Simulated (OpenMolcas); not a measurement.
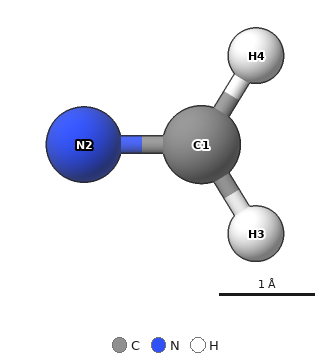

*The structure as given in the input (ball-and-stick view, seen on its broad side; atoms are numbered from 1 in the order of the input).*

Bond lengths as drawn: C–H 1.10 Å and C–N 1.24 Å.

**Single-point calculation of CH2N (part 1 of 2)**

System: CH2N, multiplicity 2.
Method: CASPT2/ANO-RCC-VTZP, DKH2 (OpenMolcas 26.06).

The geometry comes from this level: PBE0-D4/def2-TZVP.

**The program's output**
```
--- Start Module: gateway ---

                                              &GATEWAY

                       available to each process: 1.9 GB of memory, 1 thread

++    Symmetry information:
      ---------------------

                    Character Table for C1

                             E
                    a        1  x, y, xy, Rz, z, xz, Ry, yz, Rx, I
--

++    Basis set information:
      ----------------------

      Basis set label: C.ANO-RCC...4S3P2D1F.

      Electronic valence basis set:
      ------------------
      Associated Effective Charge   6.000000 au
      Associated Actual Charge      6.000000 au
      Nuclear Model: Point charge

      Shell  nPrim  nBasis  Cartesian Spherical Contaminant
         s      14       4        X
         p       9       3        X
         d       4       2                 X
         f       3       1                 X

      Basis set label: N.ANO-RCC...4S3P2D1F.

      Electronic valence basis set:
      ------------------
      Associated Effective Charge   7.000000 au
      Associated Actual Charge      7.000000 au
      Nuclear Model: Point charge

      Shell  nPrim  nBasis  Cartesian Spherical Contaminant
         s      14       4        X
         p       9       3        X
         d       4       2                 X
         f       3       1                 X

      Basis set label: H.ANO-RCC...3S2P1D.

      Electronic valence basis set:
      ------------------
      Associated Effective Charge   1.000000 au
      Associated Actual Charge      1.000000 au
      Nuclear Model: Point charge

      Shell  nPrim  nBasis  Cartesian Spherical Contaminant
         s       8       3        X
         p       4       2        X
         d       3       1                 X
--

++    Molecular structure info:
      -------------------------

                    ************************************************
                    **** Cartesian Coordinates / bohr, angstrom ****
                    ************************************************

     Center  Label                x              y              z                     x              y              z
        1      C1              -0.025700      -0.020806      -0.027344             -0.013600      -0.011010      -0.014470
        2      N2               1.374473       1.111858       1.462194              0.727340       0.588370       0.773760
        3      H3              -1.645876       0.921808      -0.919956             -0.870960       0.487800      -0.486820
        4      H4               0.297122      -2.012861      -0.514875              0.157230      -1.065160      -0.272460

                    ***************************************
                    *    InterNuclear Distances / bohr    *
                    ***************************************

               1 C1            2 N2            3 H3            4 H4
    1 C1       0.000000
    2 N2       2.337122        0.000000
    3 H3       2.076113        3.851399        0.000000
    4 H4       2.076098        3.851410        3.542826        0.000000

                    *******************************************
                    *    InterNuclear Distances / angstrom    *
                    *******************************************

               1 C1            2 N2            3 H3            4 H4
    1 C1       0.000000
    2 N2       1.236752        0.000000
    3 H3       1.098632        2.038072        0.000000
    4 H4       1.098624        2.038078        1.874783        0.000000

                    **************************************
                    *    Valence Bond Angles / degree    *
                    **************************************
                          Atom centers                 Phi
                      2 N2       1 C1       3 H3       121.43
                      2 N2       1 C1       4 H4       121.44
                      3 H3       1 C1       4 H4       117.13
--

            Nuclear Potential Energy             27.66817022 au

--- Stop Module: gateway /rc=_RC_ALL_IS_WELL_ ---
--- Module gateway spent 1 second ---

--- Start Module: seward ---

                                              &SEWARD

                       available to each process: 1.9 GB of memory, 1 thread

               SEWARD will generate:
                  Multipole Moment integrals up to order  2
                  Kinetic Energy integrals
                  Nuclear Attraction integrals (point charge)
                  One-Electron Hamiltonian integrals
                  Velocity integrals
                  Relativistic Douglas-Kroll-Hess integrals:
                    - Parametrization         : EXP
                    - DKH order of Hamiltonian: 2
                    - DKH order of Properties : 0
                         - multipole moment operators
                         - electric potential operators
                         - contact operators
                  Orbital angular momentum around (  0.6274   0.5075   0.6674 )
                  Velocity quadrupole around (  0.6274   0.5075   0.6674 )
                  Atomic mean-field integrals
                  RI decomposed two-electron repulsion integrals stored Cholesky style
                   - acCD auxiliary basis
                   - CD Threshold:   1.00E-04

                   Integrals are discarded if absolute value <: 1.00E-14
                   Integral cutoff threshold is set to       <: 1.00E-16

            Nuclear Potential Energy             27.66817022 au

      Basis set specifications :
      Symmetry species         a
      Basis functions           88

--- Stop Module: seward /rc=_RC_ALL_IS_WELL_ ---
--- Module seward spent 2 seconds ---

--- Start Module: rasscf ---

                                              &RASSCF

                       available to each process: 1.9 GB of memory, 1 thread

      Header of the ONEINT file:
      --------------------------

      OrdInt status: non-squared

      Cartesian coordinates in angstrom:
      -----------------------------------------------------
      No.  Label        X            Y            Z
      -----------------------------------------------------
       1   C1        -0.01360000  -0.01101000  -0.01447000
       2   N2         0.72734000   0.58837000   0.77376000
       3   H3        -0.87096000   0.48780000  -0.48682000
       4   H4         0.15723000  -1.06516000  -0.27246000
      -----------------------------------------------------
      Nuclear repulsion energy =   27.66817022

++    Wave function specifications:
      -----------------------------

      Number of closed shell electrons           6
      Number of electrons in active shells       9
      Max number of holes in RAS1 space          0
      Max nr of electrons in RAS3 space          0
      Number of inactive orbitals                3
      Number of active orbitals                  9
      Number of secondary orbitals              76
      Spin quantum number                      0.5
      State symmetry                             1
--

++    Orbital specifications:
      -----------------------

      Symmetry species                           1
                                                 a
      Frozen orbitals                            0
      Inactive orbitals                          3
      Active orbitals                            9
      RAS1 orbitals                              0
      RAS2 orbitals                              9
      RAS3 orbitals                              0
      Secondary orbitals                        76
      Deleted orbitals                           0
      Number of basis functions                 88
--

++    CI expansion specifications:
      ----------------------------

      Number of CSFs                          8820
      Number of determinants                 15876
      Number of root(s) required                 1
      Root chosen for geometry opt.              1
      CI root used                               1

      highest root included in the CI            1
      max. size of the explicit Hamiltonian    200
--

++    Optimization specifications:
      ----------------------------

      RASSCF algorithm: LK RI/DF
      Maximum number of macro iterations       200
      Maximum number of SX iterations          100
      Threshold for RASSCF energy            1.000E-08
      Threshold for max MO rotation          1.000E-01
      Threshold for max BLB element          1.000E-04
      Level shift parameter                  5.000E-01
      Make Quasi-Newton update
--

      The MO-coefficients are taken from the file:
      step2.RasOrb
      Title: RASSCF average (pseudo-natural) orbitals

      Total molecular charge    0.00

      ************************************************************************************************************************
      *                                            Wave function control section                                             *
      ************************************************************************************************************************

                                         RASSCF iterations: Energy and convergence statistics
                                         ----------------------------------------------------

          iter iter root      energy       change     param      element    value   shift minimum  type update hh:mm:ss
 Nr of preliminary CI iterations:   5
        1   1    5    1   -93.62375763    0.00E+00  -2.47E-04    7  16 1 -4.59E-05   0.28   0.00    SX    NO    0:00:00
        2   1    5    1   -93.62375770   -7.45E-08* -1.23E-04    5  82 1 -1.70E-05   0.28   0.00    SX    NO    0:00:00
        3   1    4    1   -93.62375772   -1.25E-08*  6.66E-05    5  82 1 -7.87E-06   0.28   0.00    SX    NO    0:00:00
        4   6    5    1   -93.62376098   -3.26E-06*  1.35E-04    7  16 1  4.25E-05   0.28   0.00    SX    NO    0:00:00
        5   2    5    1   -93.62376101   -3.55E-08*  1.51E-04    3  33 1 -1.29E-05   0.28   1.71    QN   YES    0:00:00
        6   3    4    1   -93.62376102   -1.22E-08* -6.36E-05    7  30 1  6.05E-06   0.28   1.13    QN   YES    0:00:00
        7   1    4    1   -93.62376102   -1.11E-09   1.93E-05    7  16 1 -4.53E-06   0.28   1.19    QN   YES    0:00:00
      Convergence after  7 iterations
        8   1    4    1   -93.62376102   -3.66E-10   1.93E-05    3  71 1 -1.32E-06   0.28   1.19    QN   YES    0:00:00

      ************************************************************************************************************************
                                                      Wave function printout:
                       occupation of active orbitals, and spin coupling of open shells (u,d: Spin up or down)
      ************************************************************************************************************************

      Note: transformation to natural orbitals
      has been made, which may change the order of the CSFs.
```

Time and hardware: a run of the OpenMolcas calculation behind this (4 atoms in its input) took 12 s of wall time on one thread of Arm Neoverse V1. Launch command: `pymolcas step3.inp > step3.log`. The host was shared, so the time is rough.
